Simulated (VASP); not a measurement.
# Mg2C: band edges, masses and strain

Wanted: where the band edges of Mg2C lie, how heavy the carriers are and how strain moves the gap. The cell is generated by rule, not measured, and may not be a known phase.

Program: VASP 6.6.1. Level of theory: PBE; plane waves and PAW (C, Mg), in the first sound run; inputs show where later runs differ. Results are calculated unless marked as measured.

The structure was built from a prototype and need not be the compound's stable phase.

### Step 1. Set-up

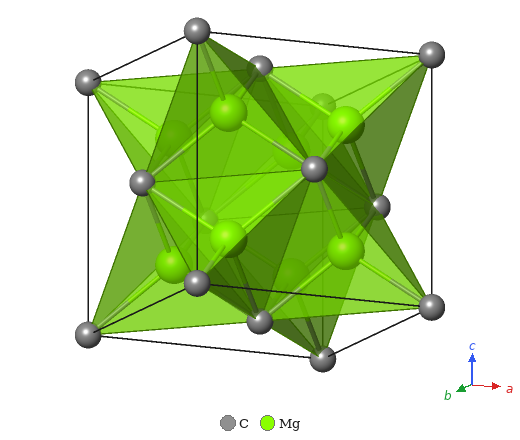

The starting structure, seen from a free direction (carbon grey, magnesium green). This picture shows the conventional cell, with its axes. Some periodic images of atoms are drawn too.

### Step 2. Relaxation of the atoms

The cell is kept as given; the atoms are relaxed first, so that no residual force shifts the band edges.

Input file INCAR:

```
SYSTEM = Mg2C
PREC = Accurate
ENCUT = 520
EDIFF = 1E-06
NELM = 100
ISMEAR = 0
SIGMA = 0.02
LREAL = .FALSE.
ALGO = Normal
GGA = PE
NBANDS = 10
LORBIT = 11
LWAVE = .FALSE.
LCHARG = .FALSE.
KPAR = 4
IBRION = 2
NSW = 40
ISIF = 2
EDIFFG = -0.005
```

Input file POSCAR:

```
Mg2C
1.0
    0.0000000000      2.5937200000      2.5937200000
    2.5937200000      0.0000000000      2.5937200000
    2.5937200000      2.5937200000      0.0000000000
C Mg
1 2
Direct
    0.0000000000      0.0000000000      0.0000000000
    0.2500000000      0.2500000000      0.2500000000
    0.7500000000      0.7500000000      0.7500000000
```

Input file KPOINTS:

```
Automatic mesh
0
Gamma
10 10 10
0 0 0
```

The projector-augmented-wave data sets are C and Mg (PBE family, release 64).

The run is started by

```
$ mpirun -np 4 vasp_std
```

The program printed:

```text
[banner, memory and clock lines left out]
running    4 mpi-ranks, on    1 nodes
 distrk:  each k-point on    1 cores,    4 groups
 distr:  one band on    1 cores,    1 groups

 POSCAR found type information on POSCAR C Mg
 POSCAR found :  2 types and       3 ions
 LDA part: xc-table for (Slater+PW92), standard interpolation
 POSCAR, INCAR and KPOINTS ok, starting setup
 FFT: planning ... GRIDC
 FFT: planning ... GRID_SOFT
 FFT: planning ... GRID
 WAVECAR not read
 entering main loop
       N       E                     dE             d eps       ncg     rms          rms(c)
DAV:   1     0.841392357902E+01    0.84139E+01   -0.33144E+03   940   0.671E+02
DAV:   2    -0.125862090286E+02   -0.21000E+02   -0.19512E+02  1276   0.885E+01
DAV:   3    -0.137996632970E+02   -0.12135E+01   -0.12109E+01  1106   0.209E+01
DAV:   4    -0.138076794483E+02   -0.80162E-02   -0.80150E-02  1028   0.203E+00
DAV:   5    -0.138077211834E+02   -0.41735E-04   -0.41735E-04  1052   0.149E-01    0.747E+00
DAV:   6    -0.112298138381E+02    0.25779E+01   -0.14386E+01  1034   0.159E+01    0.217E+00
DAV:   7    -0.112097764837E+02    0.20037E-01   -0.15908E-01   988   0.284E+00    0.146E+00
DAV:   8    -0.111895302648E+02    0.20246E-01   -0.27539E-02   970   0.156E+00    0.466E-01
DAV:   9    -0.111886721418E+02    0.85812E-03   -0.88859E-04  1042   0.183E-01    0.308E-01
DAV:  10    -0.111884290904E+02    0.24305E-03   -0.15321E-03   992   0.212E-01    0.643E-02
DAV:  11    -0.111884115636E+02    0.17527E-04   -0.57608E-05   978   0.442E-02    0.150E-02
DAV:  12    -0.111884115458E+02    0.17789E-07   -0.28162E-06   950   0.119E-02
   1 F= -.11188412E+02 E0= -.11188412E+02  d E =-.111884E+02
 curvature:   0.00 expect dE= 0.000E+00 dE for cont linesearch  0.000E+00
 trial: gam= 0.00000 g(F)=  0.277E-47 g(S)=  0.000E+00 ort = 0.000E+00 (trialstep = 0.100E+01)
 search vector abs. value=  0.100E-09
 reached required accuracy - stopping structural energy minimisation
```

Run time: 5.8 s. Hardware: 4 MPI ranks of AMD EPYC 7R43, shared host; peak memory 0.51 GiB; 20 s of CPU time.

The logs omit lines about the potential files and the build; timing stands in the text.

OUTCAR, selected parts (step 2):

```text
ion  position               nearest neighbor table
   1  0.000  0.000  0.000-   3 2.25   3 2.25   3 2.25   2 2.25   3 2.25   2 2.25   2 2.25   2 2.25

  LATTYP: Found a face centered cubic cell.
 ALAT       =     5.1874400000

 Subroutine GETGRP returns: Found 48 space group operations
 (whereof 48 operations were pure point group operations)

The static configuration has the point symmetry O_h .

 Found     47 irreducible k-points:

   k-points           NKPTS =     47   k-points in BZ     NKDIM =     47   number of bands    NBANDS=     10

   dimension x,y,z NGX =    28 NGY =   28 NGZ =   28
   dimension x,y,z NGXF=    56 NGYF=   56 NGZF=   56

   ENCUT  =  520.0 eV  38.22 Ry    6.18 a.u.   6.82  6.82  6.82*2*pi/ulx,y,z

   NELECT =       8.0000    total number of electrons

 k-points in reciprocal lattice and weights: Automatic mesh
   0.00000000  0.00000000  0.00000000       0.001
   0.10000000  0.00000000  0.00000000       0.008
   0.20000000  0.00000000  0.00000000       0.008
   0.30000000  0.00000000  0.00000000       0.008
   0.40000000  0.00000000  0.00000000       0.008
   0.50000000  0.00000000  0.00000000       0.004
   0.10000000  0.10000000  0.00000000       0.006
   0.20000000  0.10000000  0.00000000       0.024
   0.30000000  0.10000000  0.00000000       0.024
[...]
-0.30000000  0.40000000  0.20000000       0.024
  -0.30000000  0.50000000  0.20000000       0.012

 average (electrostatic) potential at core
       1 -48.0428       2 -35.5205       3 -35.5205

 E-fermi :   4.7163

 k-point     1 :       0.0000    0.0000    0.0000
  band No.  band energies     occupation
      1      -6.6777      2.00000
      2       4.5503      2.00000
      3       4.5503      2.00000
      4       4.5503      2.00000
      5       6.9351      0.00000
      6      12.0485      0.00000
      7      12.0485      0.00000
      8      12.0485      0.00000
      9      14.8132      0.00000
    ...

 k-point     2 :       0.1000    0.0000    0.0000
  band No.  band energies     occupation
      1      -6.5562      2.00000
      2       3.7702      2.00000
      3       4.5052      2.00000
      4       4.5052      2.00000
      5       7.5419      0.00000
      6      11.9749      0.00000
      7      12.1754      0.00000
      8      12.1754      0.00000
      9      13.9973      0.00000
    ...

 k-point     3 :       0.2000    0.0000    0.0000
  band No.  band energies     occupation
      1      -6.2067      2.00000
      2       2.3882      2.00000
      3       4.3950      2.00000
      4       4.3950      2.00000
      5       8.3551      0.00000
      6      11.7968      0.00000
      7      12.0004      0.00000
      8      12.0004      0.00000
      9      13.8033      0.00000
    ...

  Total        4.1221369      4.1221369      4.1221369      0.0000000      0.0000000     -0.0000000
  in kB      189.2490575    189.2490575    189.2490575      0.0000000      0.0000000     -0.0000000
  external PRESSURE =     189.2490575 kB  Pullay stress =       0.0000000 kB

  energy-cutoff  :      520.00
  volume of cell :       34.90
      direct lattice vectors                 reciprocal lattice vectors
     0.000000000  2.593720000  2.593720000    -0.192773314  0.192773314  0.192773314
     2.593720000  0.000000000  2.593720000     0.192773314 -0.192773314  0.192773314
     2.593720000  2.593720000  0.000000000     0.192773314  0.192773314 -0.192773314

 POSITION                                       TOTAL-FORCE (eV/Angst)
 -----------------------------------------------------------------------------------
      0.00000      0.00000      0.00000        -0.000000     -0.000000     -0.000000
      1.29686      1.29686      1.29686         0.000000      0.000000     -0.000000
      3.89058      3.89058      3.89058         0.000000     -0.000000      0.000000
 -----------------------------------------------------------------------------------
    total drift:                               -0.000000     -0.000000      0.000000

  FREE ENERGIE OF THE ION-ELECTRON SYSTEM (eV)
  ---------------------------------------------------
  free  energy   TOTEN  =       -11.1884115458 eV

  energy  without entropy=      -11.1884115458  energy(sigma->0) =      -11.18841155

 reached required accuracy - stopping structural energy minimisation

 total charge
# of ion       s       p       d       tot
------------------------------------------
    1        0.835   1.532   0.000   2.367
    2        0.210   0.225   0.062   0.497
    3        0.210   0.225   0.062   0.497
--------------------------------------------------
tot          1.255   1.981   0.125   3.360

[... 3 further parts left out ...]
```

CONTCAR:

```
Mg2C
   1.00000000000000
     0.0000000000000000    2.5937199999999998    2.5937199999999998
     2.5937199999999998    0.0000000000000000    2.5937199999999998
     2.5937199999999998    2.5937199999999998    0.0000000000000000
  C               Mg
     1     2
Direct
     0.0000000000000000    0.0000000000000000    0.0000000000000000
     0.2500000000000000    0.2500000000000000    0.2500000000000000
     0.7500000000000000    0.7500000000000000    0.7500000000000000
```

The gap is read on the k-mesh alone, so it is an upper bound where the band edges lie off the mesh. The run keeps the 48 symmetry operations of its start, so it cannot find a distortion of lower symmetry.

The forces vanish from the start, and no atom moves.

This step gave:

| Quantity | Value |
| --- | --- |
| SCF cycles | 12 |
| electrons | 8 |
| bands | 10 |
| irreducible k-points | 47 |
| symmetry operations | 48 |
| free energy (TOTEN) | -11.19 eV |
| Fermi energy | 4.716 eV |
| pressure | 18.92 GPa |
| metallic | no |
| valence top at k | -0.1, 0.1, 0 |
| conduction bottom at k | 0.5, 0.5, 0 |
| least direct gap at k | 0.5, 0.5, 0 |
| gap on the k-mesh | 0.7358 eV |
| least direct gap on the k-mesh | 2.313 eV |

### Step 3. Bands on a dense mesh

A dense even mesh and a path are solved together, since either alone can miss a band edge.

Changes to INCAR since step 2:

```diff
@@ -10,3 +10,3 @@
 GGA = PE
-NBANDS = 10
+NBANDS = 17
 LORBIT = 11
@@ -15,5 +15,2 @@
 KPAR = 4
-IBRION = 2
-NSW = 40
 ISIF = 2
-EDIFFG = -0.005
```

POSCAR is that of step 2.

Input file KPOINTS:

```
Automatic mesh
0
Gamma
14 14 14
0 0 0
```

Input file KPOINTS_OPT:

```
Line mode
24
Line-mode
Reciprocal
  0.00000000   0.00000000   0.00000000 GAMMA
  0.50000000   0.00000000   0.50000000 X

  0.50000000   0.00000000   0.50000000 X
  0.50000000   0.25000000   0.75000000 W

  0.50000000   0.25000000   0.75000000 W
  0.37500000   0.37500000   0.75000000 K

  0.37500000   0.37500000   0.75000000 K
  0.00000000   0.00000000   0.00000000 GAMMA

  0.00000000   0.00000000   0.00000000 GAMMA
  0.50000000   0.50000000   0.50000000 L

  0.50000000   0.50000000   0.50000000 L
  0.62500000   0.25000000   0.62500000 U

  0.62500000   0.25000000   0.62500000 U
  0.50000000   0.25000000   0.75000000 W

  0.50000000   0.25000000   0.75000000 W
  0.50000000   0.50000000   0.50000000 L

  0.50000000   0.50000000   0.50000000 L
  0.37500000   0.37500000   0.75000000 K

  0.62500000   0.25000000   0.62500000 U
  0.50000000   0.00000000   0.50000000 X
```

The run is started by

```
$ mpirun -np 4 vasp_std
```

The program printed:

```text
[... set-up lines as in an earlier step ...]
 entering main loop
       N       E                     dE             d eps       ncg     rms          rms(c)
DAV:   1     0.752971468704E+01    0.75297E+01   -0.30954E+03  3536   0.394E+02
DAV:   2    -0.129380042571E+02   -0.20468E+02   -0.19247E+02  4727   0.747E+01
DAV:   3    -0.138045798675E+02   -0.86658E+00   -0.86370E+00  4447   0.122E+01
DAV:   4    -0.138077050592E+02   -0.31252E-02   -0.31250E-02  4543   0.913E-01
DAV:   5    -0.138077210535E+02   -0.15994E-04   -0.15994E-04  4538   0.633E-02    0.747E+00
DAV:   6    -0.112114384655E+02    0.25963E+01   -0.11104E+01  4345   0.934E+00    0.198E+00
DAV:   7    -0.112117878532E+02   -0.34939E-03   -0.33875E-01  4079   0.250E+00    0.156E+00
DAV:   8    -0.111985686091E+02    0.13219E-01   -0.70959E-02  3868   0.133E+00    0.104E+00
DAV:   9    -0.111892691281E+02    0.92995E-02   -0.14046E-02  4107   0.469E-01    0.400E-01
DAV:  10    -0.111885094321E+02    0.75970E-03   -0.21761E-03  4424   0.189E-01    0.376E-02
DAV:  11    -0.111885053877E+02    0.40444E-05   -0.33869E-05  4385   0.265E-02    0.104E-02
DAV:  12    -0.111885038014E+02    0.15862E-05   -0.41811E-06  4703   0.807E-03    0.333E-03
DAV:  13    -0.111885035388E+02    0.26264E-06   -0.10483E-07  2124   0.143E-03
   1 F= -.11188504E+02 E0= -.11188504E+02  d E =-.371258E-38
 Start KPOINTS_OPT (optional k-point list driver)
k-point batch [1-104\240]
       N       E                     dE             ncg
DAV:   1     0.248896039556E+04   -0.21180E+05     3536
DAV:   2     0.639693510554E+03   -0.18493E+04     4675
DAV:   3     0.560261923067E+03   -0.79432E+02     4391
DAV:   4     0.559967480416E+03   -0.29444E+00     4714
DAV:   5     0.559965747371E+03   -0.17330E-02     4461
DAV:   6     0.559965731242E+03   -0.16129E-04     4637
DAV:   7     0.559965731083E+03   -0.15900E-06     3759
[...]
k-point batch [209-240\240]
       N       E                     dE             ncg
DAV:   1     0.224392718737E+05   -0.95594E+04     1088
DAV:   2     0.218648809671E+05   -0.57439E+03     1515
DAV:   3     0.218450895617E+05   -0.19791E+02     1389
DAV:   4     0.218450088093E+05   -0.80752E-01     1375
DAV:   5     0.218450082454E+05   -0.56383E-03     1414
DAV:   6     0.218450082394E+05   -0.60378E-05     1326
DAV:   7     0.218450082393E+05   -0.75142E-07     1174
```

Wall time 35 s (4 MPI ranks); peak memory 0.78 GiB; 2.3 min of CPU time.

From OUTCAR (step 3):

```text
The static configuration has the point symmetry O_h .

 Found    104 irreducible k-points:

   k-points           NKPTS =    104   k-points in BZ     NKDIM =    104   number of bands    NBANDS=     17

   NELECT =       8.0000    total number of electrons

 E-fermi :   4.7344

 k-point     1 :       0.0000    0.0000    0.0000
  band No.  band energies     occupation
      1      -6.6779      2.00000
      2       4.5499      2.00000
      3       4.5499      2.00000
      4       4.5499      2.00000
      5       6.9350      0.00000
      6      12.0485      0.00000
      7      12.0485      0.00000
      8      12.0485      0.00000
      9      14.8132      0.00000
    ...

 k-point     2 :       0.0714    0.0000    0.0000
  band No.  band energies     occupation
      1      -6.6157      2.00000
      2       4.1068      2.00000
      3       4.5263      2.00000
      4       4.5263      2.00000
      5       7.2912      0.00000
      6      12.0092      0.00000
      7      12.1237      0.00000
      8      12.1237      0.00000
      9      14.2724      0.00000
    ...

  Total        4.1236574      4.1236574      4.1236574     -0.0000000      0.0000000     -0.0000000
  in kB      189.3188664    189.3188664    189.3188664     -0.0000000      0.0000000     -0.0000000
  external PRESSURE =     189.3188664 kB  Pullay stress =       0.0000000 kB

 POSITION                                       TOTAL-FORCE (eV/Angst)
 -----------------------------------------------------------------------------------
      0.00000      0.00000      0.00000        -0.000000     -0.000000      0.000000
      1.29686      1.29686      1.29686         0.000000      0.000000      0.000000
      3.89058      3.89058      3.89058        -0.000000      0.000000     -0.000000
 -----------------------------------------------------------------------------------
    total drift:                               -0.000000     -0.000000      0.000000

  FREE ENERGIE OF THE ION-ELECTRON SYSTEM (eV)
  ---------------------------------------------------
  free  energy   TOTEN  =       -11.1885035388 eV

  energy  without entropy=      -11.1885035388  energy(sigma->0) =      -11.18850354

[... 7 parts as in an earlier step ...]

[... 6 further parts left out ...]
```

Numbers from this step:

| Quantity | Value |
| --- | --- |
| SCF cycles | 13 |
| bands | 17 |
| irreducible k-points | 104 |
| Fermi energy | 4.734 eV |
| pressure | 18.93 GPa |
| least gap on mesh and path | 0.7323 eV |
| least direct gap on mesh and path | 2.313 eV |
| valence top at k | -0.07143, 0.07143, 0 |

The electronic bands at the labelled points (eV, zero at the valence-band top; v1 is the highest filled band, c1 the lowest empty one):

```
    point      v4     v3     v2     v1    c1    c2     c3     c4
        Γ  -11.23  -0.01  -0.01  -0.01  2.38  7.49   7.49   7.49
        X   -8.85  -4.25  -1.58  -1.58  0.73  4.92  10.37  10.46
        W   -8.80  -3.19  -3.19  -2.62  3.38  7.07   7.98   7.98
        K   -8.87  -3.70  -3.34  -1.23  2.31  6.57   8.94   9.45
        Γ  -11.23  -0.01  -0.01  -0.01  2.38  7.49   7.49   7.49
        L   -9.43  -5.08  -0.41  -0.41  4.49  6.14   6.14   6.43
        U   -8.87  -3.70  -3.34  -1.23  2.31  6.57   8.94   9.45
        W   -8.80  -3.19  -3.19  -2.62  3.38  7.07   7.98   7.98
        L   -9.43  -5.08  -0.41  -0.41  4.49  6.14   6.14   6.43
        K   -8.87  -3.70  -3.34  -1.23  2.31  6.57   8.94   9.45
jump to U   -8.87  -3.70  -3.34  -1.23  2.31  6.57   8.94   9.45
        X   -8.85  -4.25  -1.58  -1.58  0.73  4.92  10.37  10.46
```

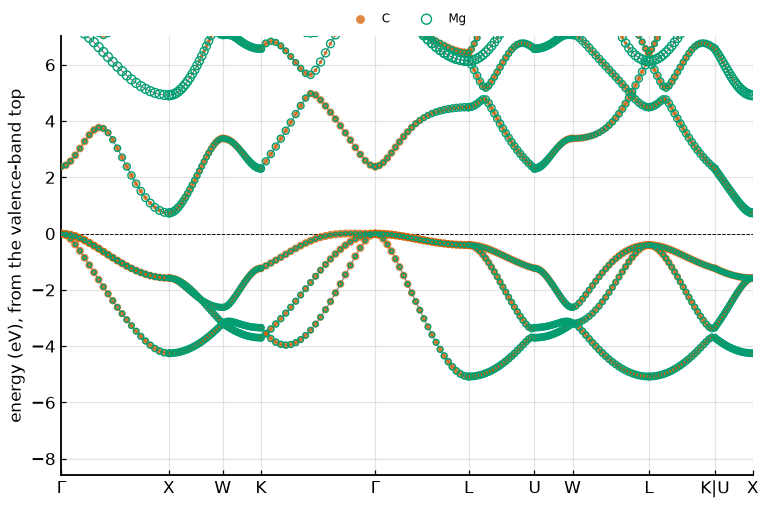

Electronic bands along the path; dots are coloured as in the legend, and their area grows with the weight.

The path shows an indirect gap of 0.73 eV (valence top between K and Γ, conduction bottom at X). The least direct gap is 2.31 eV.

(Continued in part 2 of 6.)

[Lines on the potential files, build, host, timing and source positions are cut from VASP's logs without a mark.]

[Logs are printed without paths, hosts, clocks, repeated set-up lines and the standing remarks that a program may print on its own settings, such as how far it seeks lower states.]

[Hosts, paths, dates, database ids (printed as entryN), source tags and the programs' standing remarks are cut or masked in the printed files.]

[In band tables of VASP the shares of atoms and orbitals are scaled to a sum of 1 inside the atoms' spheres.]
